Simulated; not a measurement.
# BrGaH2O2: what the fields show

Input

```
crystal:
  periodic: [false, false, false]
  atoms:
    - {symbol: Br, position_ang: [-4.765761, -0.049475, 1.796738]}
    - {symbol: Ga, position_ang: [-2.643704, -0.827272, 1.604301]}
    - {symbol: O, position_ang: [-2.221942, -2.369995, 2.355379]}
    - {symbol: O, position_ang: [-1.393743, 0.068350, 0.721982]}
    - {symbol: H, position_ang: [-1.298287, -2.609144, 2.217574]}
    - {symbol: H, position_ang: [-1.697608, 0.898837, 0.340386]}
basis:
  gaussian:
    orbitals: def2-TZVPD
hamiltonian:
  xc: {name: PBE0}
output: {forces: true, orbitals: {seedname: orbitals}}
```

Command:

```sh
dft run input.yaml --threads 2 --pin off --max-ram 5220MiB --events-out events.jsonl --progress --plain --runs-dir runs
```

Geometry: PBE0-D4/def2-SVP.

Theory: isolated molecule in a Gaussian basis; Kohn-Sham density functional theory, functional PBE0.

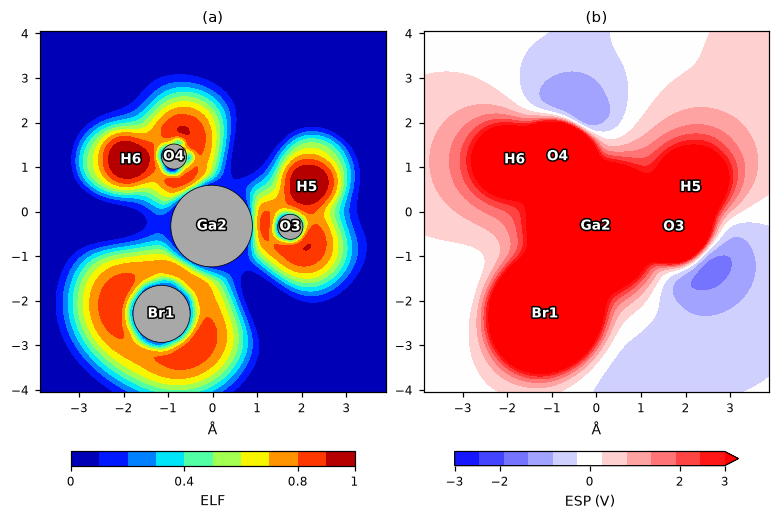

Figure 1. (a) ELF; (b) molecular electrostatic potential on the molecular plane. Grey discs cover the atomic cores in the ELF map.

### What does the map show?

- The plane passes through Br, Ga, O and H nuclei.
- Ga–O (1.77 Å): the ELF peaks at about 0.85 in the valence shell of O, 0.6 Å from its nucleus, and is about 0.25 at the midpoint.
- Ga–Br (2.27 Å): the ELF peaks at about 0.75 in the valence shell of Br, 1.0 Å from its nucleus, and is about 0.65 at the midpoint.
- O–H (0.96 Å): the ELF climbs to about 1 towards the hydrogen, as it does in any bond to H: an ordinary covalent bond to hydrogen.
- The ELF also peaks beside Br1, O3 and O4, away from the bonds: lone-pair regions.
- In this plane, outside the dense part of the molecule, the potential is most negative (−1.7 V) near O3.

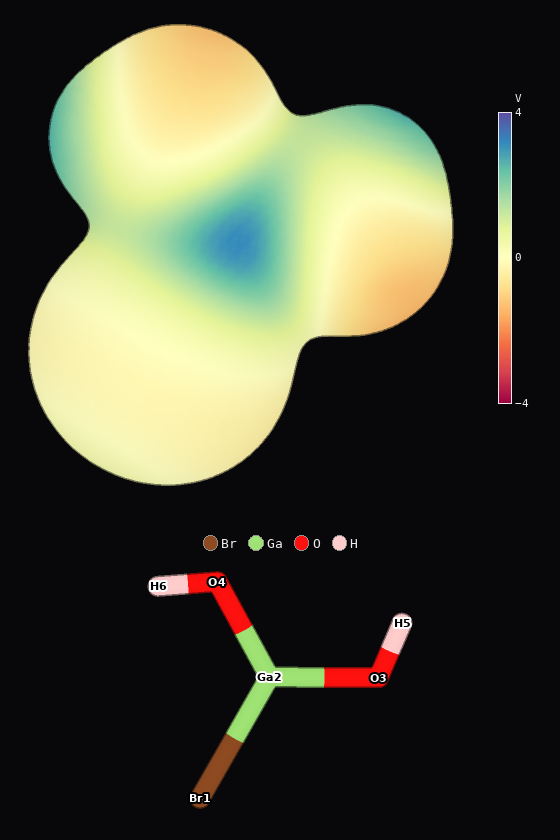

Figure 2. The molecular electrostatic potential painted on the density surface at 0.002 e/bohr³, seen across its widest extent; the colour scale runs from red (negative) to blue (positive). The bare structure is drawn below in the same view.

### Where is the surface potential most negative and most positive?

The most negative region (about −1.4 V, or −32 kcal/mol for a unit charge) lies over O3, the most positive (about +3.1 V, or +71 kcal/mol for a unit charge) over Ga2. Br1 shows a σ-hole: about +0.4 V, or +9 kcal/mol for a unit charge at the tip opposite its bond, against about −0.2 V on its flanks. O3 is a likely acceptor of a hydrogen bond.

### What dipole moment does the calculation give?

Its dipole moment is 1.42 D.

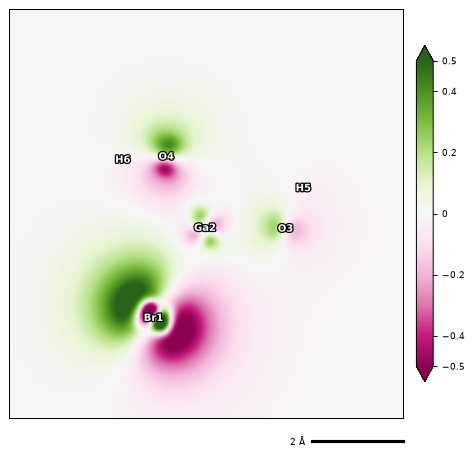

Figure 3. The HOMO on the molecular plane (values in Å⁻³ᐟ²; the overall sign is arbitrary).

### Where does this orbital lie, and at what energy?

By Hirshfeld shares it lies mainly on Br1 (about 85 %) and Ga2 (about 5 %); it is symmetric in the molecular plane (an in-plane orbital: σ, lone-pair or in-plane π type); largely a lone pair of Br1. Its energy is −8.76 eV.

The run behind this (6 atoms in its input) needed 7.5 s (wall time) on 2 threads of Arm Neoverse V2. The host was shared with other jobs. The program was a development build.
